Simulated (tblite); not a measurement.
C5H5ClOS: frequency calculation

System: C5H5ClOS, SMILES COc1ccc(Cl)s1.
Method: GFN2-xTB harmonic vibrations, gas phase (tblite 0.8.0).

It belongs to a series of runs on one base structure; here: H replaced by OCH3.

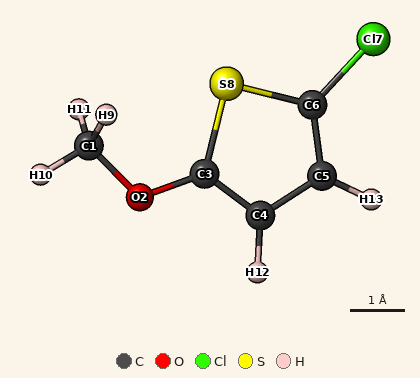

The input geometry (ball-and-stick view, seen at a tilt; atoms are numbered from 1 in the order of the input).

**Key numbers**

| quantity | value |
| --- | --- |
| outcome | converged |
| total energy | −682.8927 eV |
| zero-point energy | 54.4840 kcal/mol |
| hardware | 1 CPU thread, shared host |
| peak memory | 0.17 GiB |

**The input**
```
{"job": {"kind": "ir", "xc": "GFN2-xTB", "basis": "xTB"}, "charge": 0, "multiplicity": 1}
C     -2.410006     0.547143     0.056504
O     -1.556286    -0.573018     0.012541
C     -0.236619    -0.333738    -0.005088
C      0.737999    -1.283385    -0.047251
C      2.040947    -0.734846    -0.059725
C      2.042512     0.620325    -0.022063
Cl     3.402082     1.659231    -0.018122
S      0.432444     1.278952     0.024467
H     -2.236202     1.137876     0.961408
H     -3.424703     0.155103     0.060251
H     -2.262282     1.188350    -0.818212
H      0.528548    -2.335690    -0.066879
H      2.937180    -1.325816    -0.095558
```

The first line tells a small driver script what to run in tblite; the rest is the geometry in Å.

Command:
```bash
OMP_NUM_THREADS=1 python <driver script> task.json out
```

**Output**
```
mode    cm-1     km/mol
  1      70.7      4.86
  2     120.8      1.12
  3     161.2      0.97
  4     190.2      1.03
  5     262.7      0.14
  6     306.0      2.33
  7     357.3      3.40
  8     444.7      0.66
  9     472.8      8.28
 10     518.3      3.55
 11     588.7     17.80
 12     689.8      0.98
 13     706.2      0.14
 14     778.8     31.10
 15     821.7      1.82
 16     930.1     12.70
 17    1024.8     53.36
 18    1073.8     23.16
 19    1120.5      2.01
 20    1132.0     26.00
 21    1170.8      8.67
 22    1210.6    222.14
 23    1332.1      8.49
 24    1400.9      0.63
 25    1455.1     13.64
 26    1466.6      6.63
 27    1502.1     87.20
 28    1569.0    169.50
 29    2938.0     23.60
 30    2953.9     17.26
 31    3039.2      8.77
 32    3144.0      7.08
 33    3158.4      3.71
```

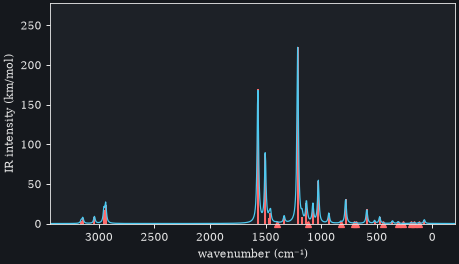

Harmonic infrared spectrum, unscaled: sticks (degenerate modes added up, dark ones marked on the axis) with a Lorentzian envelope of 16 cm⁻¹ full width, scaled to the tallest stick. 33 modes from 71 to 3158 cm⁻¹, none imaginary. The strongest line is at 1211 cm⁻¹ (222 km/mol).

Time and hardware: the GFN2-xTB harmonic vibrations run behind this (13 atoms in its input) took 0.45 s on one thread of Arm Neoverse V1. The machine was shared with other jobs.
